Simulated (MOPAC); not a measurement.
**PM3 run of C2H9OPSi (SMILES C[Si](C)(O)P)**

Aim: the vertical ionisation energy of C2H9OPSi at PM3, from 2 runs. 

The results are computed with MOPAC 23.2.5.

4 further runs of the same task are left out: 1 that didn't finish, 3 set aside as unsound or not needed.

### Step 1. The structure to begin with

The species is C2H9OPSi (14 atoms), meant as a singlet with charge 0. SMILES: `C[Si](C)(O)P`. Geometry: optimised at PM3. This is one conformer, not always the lowest.

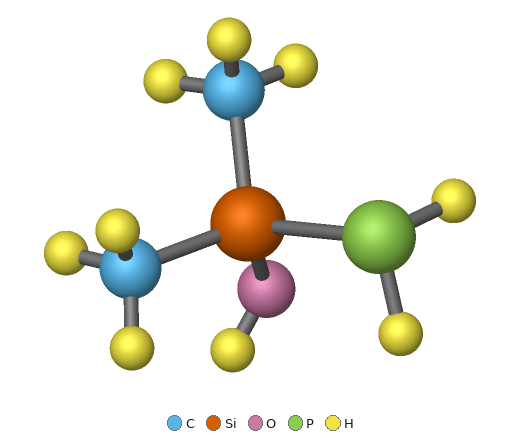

Viewed from a chosen angle; carbon blue, silicon orange, oxygen pink, phosphorus green, hydrogen yellow.

### Step 2. Vibrational wavenumbers at PM3

Input file run.mop:

```
PM3 FORCE THERMO SINGLET THREADS=1 AUX(PRECISION=6)
frequencies of C2H9OPSi
C[Si](C)(O)P
C     -1.034981 +1     1.299400 +1    -0.014779 +1
Si    -0.106847 +1    -0.345411 +1     0.031799 +1
C      1.384346 +1    -0.212973 +1     1.189619 +1
O     -1.216112 +1    -1.478047 +1     0.656552 +1
P      0.637958 +1    -0.869031 +1    -2.100536 +1
H     -1.261928 +1     1.629606 +1     1.004359 +1
H     -1.984768 +1     1.210392 +1    -0.550357 +1
H     -0.449503 +1     2.087511 +1    -0.496790 +1
H      1.067676 +1     0.168166 +1     2.166275 +1
H      2.145860 +1     0.470000 +1     0.801874 +1
H      1.861545 +1    -1.183649 +1     1.353104 +1
H     -0.887746 +1    -2.097574 +1     1.288726 +1
H     -0.520453 +1    -0.888720 +1    -2.775161 +1
H      0.821099 +1    -2.193396 +1    -1.987823 +1
```

Launch:

```sh
mopac run.mop
```

run.out:

```text
MOPAC v23.2.5
PM3 CALCULATION RESULTS

 *  PM3        - The PM3 Hamiltonian to be used
 *  SINGLET    - SPIN STATE DEFINED AS A SINGLET
 *  FORCE      - FORCE CALCULATION SPECIFIED
 *  THREADS=1  - MULTI-THREADING NOT USED
 *  AUX        - OUTPUT AUXILIARY INFORMATION
 *  THERMO     - THERMODYNAMIC QUANTITIES TO BE CALCULATED
PM3 FORCE THERMO SINGLET THREADS=1 AUX(PRECISION=6)
 frequencies of C2H9OPSi
 C[Si](C)(O)P
   ATOM   CHEMICAL          X               Y               Z
  NUMBER   SYMBOL      (ANGSTROMS)     (ANGSTROMS)     (ANGSTROMS)

     1       C         -1.03498100  *   1.29940000  *  -0.01477900  *
     2      Si         -0.10684700  *  -0.34541100  *   0.03179900  *
     3       C          1.38434600  *  -0.21297300  *   1.18961900  *
[... 10 lines of this table left out ...]
    14       H          0.82109900  *  -2.19339600  *  -1.98782300  *

          CARTESIAN COORDINATES

    NO.       ATOM           X           Y           Z

     1         C         -1.0350      1.2994     -0.0148
     2        Si         -0.1068     -0.3454      0.0318
     3         C          1.3843     -0.2130      1.1896
[... 10 lines of this table left out ...]
    14         H          0.8211     -2.1934     -1.9878

           Empirical Formula: C2 H9 O Si P  =    14 atoms

      MOLECULAR POINT GROUP   :   C1

 SINGLET STATE CALCULATION

      RHF CALCULATION, NO. OF DOUBLY OCCUPIED LEVELS = 16

          HEAT OF FORMATION =    -101.013533 KCALS/MOLE

          CARTESIAN COORDINATE DERIVATIVES

   NUMBER  ATOM         X            Y            Z

     1       C      0.005580    -0.010001     0.010130
     2      Si      0.005756    -0.001234     0.018267
     3       C      0.002330     0.025039    -0.003483
[... 10 lines of this table left out ...]
    14       H      0.010413    -0.000434     0.000693

 DIPOLE           X         Y         Z       TOTAL
 POINT-CHG.    -0.312     1.751    -1.126     2.105
 HYBRID         0.766    -0.786     2.448     2.683
 SUM            0.454     0.965     1.322     1.698

          GRADIENT NORM =   0.10578

          MOLECULAR WEIGHT =  108.15

          ROTATIONAL CONSTANTS IN CM(-1)

          A =    0.10866213   B =    0.06555752   C =    0.06313589

           PRINCIPAL MOMENTS OF INERTIA IN UNITS OF 10**(-40)*GRAM-CM**2

          A =      257.6128   B =      426.9953   C =      443.3731

          ORIENTATION OF MOLECULE IN FORCE CALCULATION

    NO.       ATOM         X         Y         Z

     1          C      -2.0283    0.2043    0.3422
     2         Si      -0.1392    0.2043    0.3422
     3          C       0.5067    1.9833    0.3422
[... 10 lines of this table left out ...]
    14          H       1.8759   -1.2014   -1.1804

    FIRST DERIVATIVES WILL BE USED IN THE CALCULATION OF SECOND DERIVATIVES

          ESTIMATED TIME TO COMPLETE CALCULATION =        0.66 SECONDS

    FOR POINT-GROUP C1   THERE ARE   1 UNIQUE SYMMETRY FUNCTIONS.

 STEP:   1 TIME =     0.00 SECS, INTEGRAL =      0.00 TIME LEFT: 172799.99
 STEP:   2 TIME =     0.01 SECS, INTEGRAL =      0.01 TIME LEFT: 172799.98
 STEP:   3 TIME =     0.01 SECS, INTEGRAL =      0.02 TIME LEFT: 172799.97
 STEP:   4 TIME =     0.00 SECS, INTEGRAL =      0.02 TIME LEFT: 172799.97
 STEP:   5 TIME =     0.00 SECS, INTEGRAL =      0.03 TIME LEFT: 172799.96
 STEP:   6 TIME =     0.01 SECS, INTEGRAL =      0.04 TIME LEFT: 172799.96
 STEP:   7 TIME =     0.00 SECS, INTEGRAL =      0.04 TIME LEFT: 172799.95
 STEP:   8 TIME =     0.00 SECS, INTEGRAL =      0.04 TIME LEFT: 172799.95
 STEP:   9 TIME =     0.00 SECS, INTEGRAL =      0.05 TIME LEFT: 172799.95
 STEP:  10 TIME =     0.00 SECS, INTEGRAL =      0.05 TIME LEFT: 172799.94
 STEP:  11 TIME =     0.01 SECS, INTEGRAL =      0.06 TIME LEFT: 172799.93
 STEP:  12 TIME =     0.00 SECS, INTEGRAL =      0.06 TIME LEFT: 172799.93
 STEP:  13 TIME =     0.00 SECS, INTEGRAL =      0.07 TIME LEFT: 172799.93
 STEP:  14 TIME =     0.00 SECS, INTEGRAL =      0.07 TIME LEFT: 172799.92
 STEP:  15 TIME =     0.00 SECS, INTEGRAL =      0.07 TIME LEFT: 172799.92
 STEP:  16 TIME =     0.00 SECS, INTEGRAL =      0.08 TIME LEFT: 172799.91
 STEP:  17 TIME =     0.00 SECS, INTEGRAL =      0.08 TIME LEFT: 172799.91
 STEP:  18 TIME =     0.00 SECS, INTEGRAL =      0.09 TIME LEFT: 172799.91
 STEP:  19 TIME =     0.00 SECS, INTEGRAL =      0.09 TIME LEFT: 172799.90
 STEP:  20 TIME =     0.01 SECS, INTEGRAL =      0.10 TIME LEFT: 172799.89
 STEP:  21 TIME =     0.00 SECS, INTEGRAL =      0.10 TIME LEFT: 172799.89
 STEP:  22 TIME =     0.01 SECS, INTEGRAL =      0.11 TIME LEFT: 172799.88
 STEP:  23 TIME =     0.00 SECS, INTEGRAL =      0.11 TIME LEFT: 172799.88
 STEP:  24 TIME =     0.01 SECS, INTEGRAL =      0.12 TIME LEFT: 172799.87
 STEP:  25 TIME =     0.00 SECS, INTEGRAL =      0.12 TIME LEFT: 172799.87
 STEP:  26 TIME =     0.01 SECS, INTEGRAL =      0.13 TIME LEFT: 172799.86
 STEP:  27 TIME =     0.00 SECS, INTEGRAL =      0.14 TIME LEFT: 172799.86
 STEP:  28 TIME =     0.00 SECS, INTEGRAL =      0.14 TIME LEFT: 172799.85
 STEP:  29 TIME =     0.01 SECS, INTEGRAL =      0.15 TIME LEFT: 172799.84
 STEP:  30 TIME =     0.00 SECS, INTEGRAL =      0.15 TIME LEFT: 172799.84
 STEP:  31 TIME =     0.01 SECS, INTEGRAL =      0.16 TIME LEFT: 172799.83
 STEP:  32 TIME =     0.00 SECS, INTEGRAL =      0.16 TIME LEFT: 172799.83
 STEP:  33 TIME =     0.01 SECS, INTEGRAL =      0.17 TIME LEFT: 172799.82
 STEP:  34 TIME =     0.00 SECS, INTEGRAL =      0.18 TIME LEFT: 172799.82
 STEP:  35 TIME =     0.00 SECS, INTEGRAL =      0.18 TIME LEFT: 172799.81
 STEP:  36 TIME =     0.01 SECS, INTEGRAL =      0.19 TIME LEFT: 172799.80
[... 36 lines left out ...]
          HEAT OF FORMATION =    -101.013533 KCALS/MOLE
[... 55 lines left out ...]
           MASS-WEIGHTED COORDINATE ANALYSIS (NORMAL COORDINATES)
[... 55 lines left out ...]
 TRANSITION DIPOLE   0.1621         C  3 -- H 11         +28.2% (959.1%)      0.2%
[... 7 lines left out ...]
 TRANSITION DIPOLE   0.2684         C  1 -- H  7         +20.2% (581.3%)      0.0%
[... 7 lines left out ...]
 TRANSITION DIPOLE   0.3064         C  1 -- H  8         +22.4% (565.8%)      0.1%
[... 7 lines left out ...]
 TRANSITION DIPOLE   0.5626         C  3 -- H 10         +14.5% (274.8%)      4.6%
[... 7 lines left out ...]
 TRANSITION DIPOLE   0.1822         C  1 -- H  7         +17.8% (356.6%)      6.4%
[... 7 lines left out ...]
 TRANSITION DIPOLE   0.1894         C  3 -- H 10         +19.6% (301.5%)      5.5%
[... 7 lines left out ...]
 TRANSITION DIPOLE   0.3032         C  1 -- Si 2         +15.3% (244.4%)      1.1%
[... 7 lines left out ...]
 TRANSITION DIPOLE   0.6223         C  1 -- Si 2         +12.2% (139.5%)      0.2%
[... 7 lines left out ...]
 TRANSITION DIPOLE   0.4004         C  1 -- Si 2         +13.8% (163.6%)      6.5%
[... 7 lines left out ...]
 TRANSITION DIPOLE   0.6598         C  1 -- Si 2         +14.2% ( 84.5%)      0.1%
[... 7 lines left out ...]
 TRANSITION DIPOLE   0.3361         Si 2 -- C  3         +13.0% ( 69.5%)     87.8%
[... 7 lines left out ...]
 TRANSITION DIPOLE   0.2824         P  5 -- H 14         +15.4% ( 53.4%)      4.0%
[... 7 lines left out ...]
 TRANSITION DIPOLE   0.5230         Si 2 -- C  3         +13.6% ( 55.2%)     78.8%
[... 7 lines left out ...]
 TRANSITION DIPOLE   0.4409         Si 2 -- C  3         +17.1% ( 78.7%)     90.1%
[... 7 lines left out ...]
 TRANSITION DIPOLE   0.3704         C  1 -- H  8         +18.1% ( 64.2%)      6.2%
[... 7 lines left out ...]
 TRANSITION DIPOLE   0.0963         C  3 -- H 10         +22.7% ( 71.4%)      9.6%
[... 7 lines left out ...]
 TRANSITION DIPOLE   0.2421         C  1 -- H  6         +15.9% ( 59.8%)      7.3%
[... 7 lines left out ...]
 TRANSITION DIPOLE   0.9451         C  3 -- H  9         +16.5% ( 58.5%)     10.5%
[... 7 lines left out ...]
 TRANSITION DIPOLE   0.3811         P  5 -- H 14         +31.0% ( 48.5%)      1.1%
[... 7 lines left out ...]
 TRANSITION DIPOLE   1.5986         O  4 -- H 12         +17.3% ( 54.0%)      1.8%
[... 7 lines left out ...]
 TRANSITION DIPOLE   0.3759         Si 2 -- O  4         +15.1% ( 41.4%)     53.9%
[... 7 lines left out ...]
 TRANSITION DIPOLE   0.0431         C  1 -- H  8         +20.4% ( 42.5%)      2.2%
[... 7 lines left out ...]
 TRANSITION DIPOLE   0.1378         C  3 -- H 11         +20.4% ( 42.6%)      2.1%
[... 7 lines left out ...]
 TRANSITION DIPOLE   0.0938         C  1 -- H  7         +23.0% ( 40.9%)      8.3%
[... 5 lines left out ...]
 VIBRATION         25   25A           ATOM PAIR      ENERGY CONTRIBUTION    RADIAL
 FREQUENCY          1403.77         C  3 -- H  9         +48.0% ( 59.1%)      0.7%
 TRANSITION DIPOLE   0.1163         C  3 -- H 11         +35.9% ( 51.1%)      3.1%
 TRAVEL (Ang.)       0.3396         C  3 -- H 10         +10.2% ( 27.3%)     41.6%
 REDUCED MASS        0.4165         Si 2 -- C  3          +5.0% ( 19.0%)      0.0%
 EFFECTIVE MASS      1.5543
 FORCE CONSTANT      0.4836

 VIBRATION         26   26A           ATOM PAIR      ENERGY CONTRIBUTION    RADIAL
 FREQUENCY          1405.58         C  1 -- H  6         +44.2% ( 56.8%)      1.2%
 TRANSITION DIPOLE   0.1269         C  1 -- H  7         +39.8% ( 53.9%)      2.1%
 TRAVEL (Ang.)       0.3427         C  1 -- H  8          +9.2% ( 25.8%)     52.3%
 REDUCED MASS        0.4085         C  1 -- Si 2          +5.0% ( 19.0%)      0.0%
 EFFECTIVE MASS      1.5588
 FORCE CONSTANT      0.4755

 VIBRATION         27   27A           ATOM PAIR      ENERGY CONTRIBUTION    RADIAL
 FREQUENCY          1407.60         C  3 -- H 10         +51.9% ( 61.4%)      0.2%
 TRANSITION DIPOLE   0.1256         C  3 -- H 11         +27.3% ( 44.5%)      6.0%
 TRAVEL (Ang.)       0.3426         C  3 -- H  9         +14.0% ( 31.9%)     21.8%
 REDUCED MASS        0.4081         Si 2 -- C  3          +4.9% ( 18.8%)      0.1%
 EFFECTIVE MASS      1.5508
 FORCE CONSTANT      0.4764

 VIBRATION         28   28A           ATOM PAIR      ENERGY CONTRIBUTION    RADIAL
 FREQUENCY          1561.13         P  5 -- H 14         +50.5% ( 72.3%)     97.2%
 TRANSITION DIPOLE   0.8099         P  5 -- H 13         +49.4% ( 71.4%)     97.0%
 TRAVEL (Ang.)       0.2942         Si 2 -- P  5          +0.1% (  3.5%)     14.6%
 REDUCED MASS        0.4990
 EFFECTIVE MASS      1.2793
 FORCE CONSTANT      0.7165

 VIBRATION         29   29A           ATOM PAIR      ENERGY CONTRIBUTION    RADIAL
 FREQUENCY          1619.20         P  5 -- H 13         +50.5% ( 70.1%)     98.1%
 TRANSITION DIPOLE   0.5294         P  5 -- H 14         +49.3% ( 69.3%)     98.0%
 TRAVEL (Ang.)       0.2868         Si 2 -- P  5          +0.1% (  3.7%)      0.0%
 REDUCED MASS        0.5061
 EFFECTIVE MASS      1.3487
 FORCE CONSTANT      0.7818

 VIBRATION         30   30A           ATOM PAIR      ENERGY CONTRIBUTION    RADIAL
 FREQUENCY          3121.37         C  3 -- H  9         +59.6% ( 79.5%)     99.2%
 TRANSITION DIPOLE   0.2499         C  3 -- H 11         +16.2% ( 41.4%)     87.1%
 TRAVEL (Ang.)       0.2272         C  3 -- H 10          +9.7% ( 32.0%)     77.6%
 REDUCED MASS        0.4185         C  1 -- H  6          +9.4% ( 31.7%)     99.1%
 EFFECTIVE MASS      1.4865
 FORCE CONSTANT      2.4026

 VIBRATION         31   31A           ATOM PAIR      ENERGY CONTRIBUTION    RADIAL
 FREQUENCY          3121.72         C  1 -- H  6         +58.4% ( 78.7%)     99.1%
 TRANSITION DIPOLE   0.1291         C  1 -- H  7         +18.6% ( 44.4%)     89.0%
 TRAVEL (Ang.)       0.2293         C  3 -- H  9          +9.4% ( 31.6%)     99.1%
 REDUCED MASS        0.4109         C  1 -- H  8          +8.5% ( 30.0%)     74.4%
 EFFECTIVE MASS      1.4852
 FORCE CONSTANT      2.3593

 VIBRATION         32   32A           ATOM PAIR      ENERGY CONTRIBUTION    RADIAL
 FREQUENCY          3130.30         C  3 -- H 10         +50.4% ( 73.1%)     97.7%
 TRANSITION DIPOLE   0.1534         C  3 -- H 11         +45.6% ( 69.5%)     96.7%
 TRAVEL (Ang.)       0.2105         C  3 -- H  9          +1.4% ( 12.1%)     12.9%
 REDUCED MASS        0.4863         C  1 -- H  8          +1.0% ( 10.3%)     98.4%
 EFFECTIVE MASS      1.4877
 FORCE CONSTANT      2.8074

 VIBRATION         33   33A           ATOM PAIR      ENERGY CONTRIBUTION    RADIAL
 FREQUENCY          3131.41         C  1 -- H  8         +53.5% ( 75.3%)     98.0%
 TRANSITION DIPOLE   0.1864         C  1 -- H  7         +42.3% ( 66.9%)     96.3%
 TRAVEL (Ang.)       0.2097         C  1 -- H  6          +1.6% ( 13.0%)     17.6%
 REDUCED MASS        0.4899         C  1 -- Si 2          +0.9% (  9.7%)      0.0%
 EFFECTIVE MASS      1.4905
 FORCE CONSTANT      2.8302

 VIBRATION         34   34A           ATOM PAIR      ENERGY CONTRIBUTION    RADIAL
 FREQUENCY          3224.37         C  1 -- H  7         +35.4% ( 57.1%)     97.6%
 TRANSITION DIPOLE   0.1543         C  1 -- H  8         +35.1% ( 56.9%)     97.5%
 TRAVEL (Ang.)       0.2522         C  1 -- H  6         +29.3% ( 52.0%)     96.6%
 REDUCED MASS        0.3288         C  1 -- Si 2          +0.1% (  3.6%)     99.6%
 EFFECTIVE MASS      1.1177
 FORCE CONSTANT      2.0138

 VIBRATION         35   35A           ATOM PAIR      ENERGY CONTRIBUTION    RADIAL
 FREQUENCY          3226.05         C  3 -- H 10         +37.6% ( 58.9%)     97.9%
 TRANSITION DIPOLE   0.1522         C  3 -- H 11         +34.0% ( 56.0%)     97.4%
 TRAVEL (Ang.)       0.2515         C  3 -- H  9         +28.3% ( 51.0%)     96.4%
 REDUCED MASS        0.3304         Si 2 -- C  3          +0.1% (  3.6%)     99.1%
 EFFECTIVE MASS      1.1193
 FORCE CONSTANT      2.0260

 VIBRATION         36   36A           ATOM PAIR      ENERGY CONTRIBUTION    RADIAL
 FREQUENCY          3931.36         O  4 -- H 12         +99.6% (100.0%)     99.9%
 TRANSITION DIPOLE   0.3541         Si 2 -- O  4          +0.4% (  6.2%)     23.0%
 TRAVEL (Ang.)       0.1345
 REDUCED MASS        0.9482
 EFFECTIVE MASS      1.3873
 FORCE CONSTANT      8.6346

      SYMMETRY NUMBER FOR POINT-GROUP C1  =  1

          SYSTEM IS A GROUND STATE

 C[Si](C)(O)P
 frequencies of C2H9OPSi

          MOLECULE IS NOT LINEAR

          THERE ARE 36 GENUINE VIBRATIONS IN THIS SYSTEM
          THIS THERMODYNAMICS CALCULATION IS LIMITED TO
          MOLECULES WHICH HAVE NO INTERNAL ROTATIONS

                    CALCULATED THERMODYNAMIC PROPERTIES
                                          *
   TEMP. (K)   PARTITION FUNCTION   H.O.F.    ENTHALPY  HEAT CAPACITY ENTROPY
                                   KCAL/MOL   CAL/MOLE    CAL/K/MOL  CAL/K/MOL

 298.00  VIB.     0.3623D+04                  4701.4114    27.3467    32.0617
         ROT.     0.2491D+06                   888.2803     2.9808    27.6732
         INT.     0.9025D+09                  5589.6917    30.3275    59.7349
[... 127 lines of this table left out ...]
         TOT.                      -97.081   11002.2511    41.6241   110.9865

   *: NOTE: HEATS OF FORMATION ARE RELATIVE TO THE
            ELEMENTS IN THEIR STANDARD STATE AT 298K
              (=  Standard Enthalpy of Formation).

            Hvib:  Zero-point energy is not included.
                   frequencies of less than zero cm-1 are not included.
            Hrot = (3/2)RT
            Htra = (3/2)RT + pV = (5/2)RT

            Heat capacity is Cp, not Cv

           FORCE CONSTANT IN CARTESIAN COORDINATES (Millidynes/A)

    ATOM   CHEMICAL       X               Y               Z
   NUMBER   SYMBOL  FORCE CONSTANT  FORCE CONSTANT  FORCE CONSTANT

      1       C        4.676344        7.707061        7.741674
      2      Si        3.812755        3.913368        5.345188
      3       C        7.408709        5.000338        7.706870
[... 10 lines of this table left out ...]
     14       H        1.297038        0.332465        0.257782

 *                    *
 * JOB ENDED NORMALLY *
 *                    *

 TOTAL JOB TIME:             0.29 SECONDS

 == MOPAC DONE ==
```

Run time: 0.32 s. Hardware: 1 thread of Intel Xeon Platinum 8259CL at 2.50GHz (Skylake/Cascade Lake), shared host.

(Part 1 of 2 ends here.)
